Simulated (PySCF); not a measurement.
**C2H3AlCl2 (AlCl2(vinyl)): density, localisation and related maps**

```xyz
8

Al    0.9786    0.9818   -0.2882
Cl    2.9798    1.2120   -0.8643
Cl   -0.1425    2.7173    0.0663
C     0.1432   -0.7358   -0.0710
C    -1.1342   -0.8363    0.3303
H     0.6928   -1.6661   -0.2660
H    -1.7481    0.0468    0.5456
H    -1.6314   -1.8054    0.4636
```

Geometry: PBE0-D3(BJ)/def2-SVP.

These are results of PySCF, wB97X-D/def2-SVPD, SCF density, gas phase, not measurements.

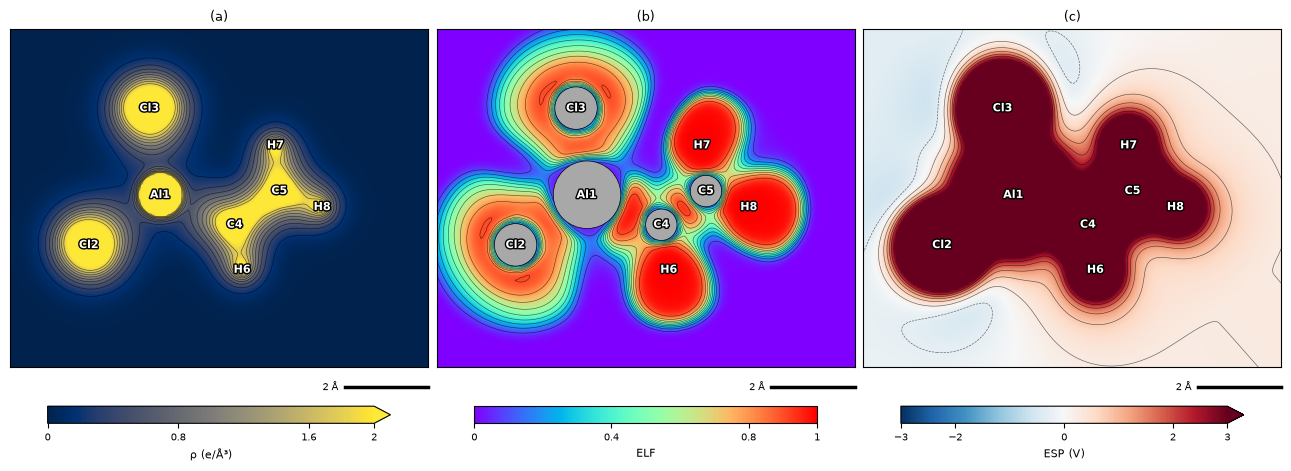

Figure 1. (a) electron density; (b) electron localisation function; (c) electrostatic potential on the molecular plane. Grey discs cover the atomic cores in the ELF map.

**What does the map show?**

The section cuts through Al, Cl, C and H sites. C–C (1.34 Å): ρ is about 2.2 e/Å³ halfway; the ELF peaks at about 0.95 between the atoms (a short, multiple covalent bond). C–Al (1.92 Å): the density is about 0.77 e/Å³ at the midpoint; the ELF peaks at about 0.95 between the atoms (a shared but strongly polarised pair). Al–Cl (2.10 Å): the density is about 0.71 e/Å³ at the midpoint; the ELF peaks at about 0.90 in the valence shell of Cl, 0.9 Å from its nucleus, and is about 0.80 at the midpoint. C–H (1.10 Å): the density is about 2 e/Å³ at the midpoint; the ELF climbs to about 1 towards the hydrogen, as it does in any bond to H; a covalent bond by its length. The ELF also peaks beside Cl2 and Cl3, away from the bonds: lone-pair regions. In this plane, outside the dense part of the molecule, the potential is most negative (−0.6 V) near Cl3.

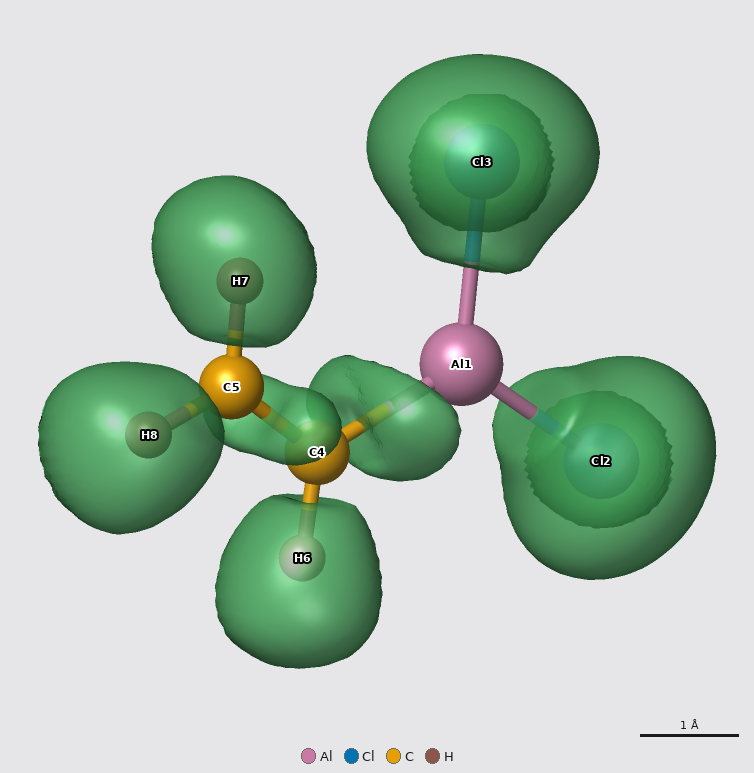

Figure 2. Isosurface of the ELF at 0.8 (green), seen at a tilt. Core shells and regions of very low density are left out.

**What do the ELF domains correspond to?**

The surface consists of one region between bonded Al–C atoms (shared pairs), one region between bonded C–C atoms (shared pairs), three regions around hydrogen nuclei and two regions on Cl in which the atom's valence shell and bonds are merged.

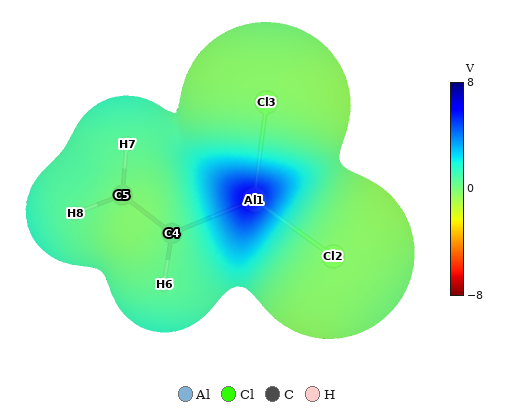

Figure 3. The molecular electrostatic potential painted on the density surface at 0.004 e/bohr³, seen at a tilt; red is negative and blue positive.

**Which sites attract a positive test charge, and which a negative one?**

A positive charge is drawn to the negative regions and a negative charge to the positive ones. The most negative region (about −0.6 V) lies over Cl2 and Cl3, the most positive (about +6.0 V) over Al1.

**How polar is the molecule by this calculation?**

Its dipole moment is 2.37 D.

Time and hardware: the TDDFT wB97X-D/def2-SVPD run behind this (8 atoms in its input) took 26 s of wall time on one thread of Intel Xeon at 2.7 GHz, with a peak memory of 0.64 GiB. The host was shared with other jobs, which can slow a run.
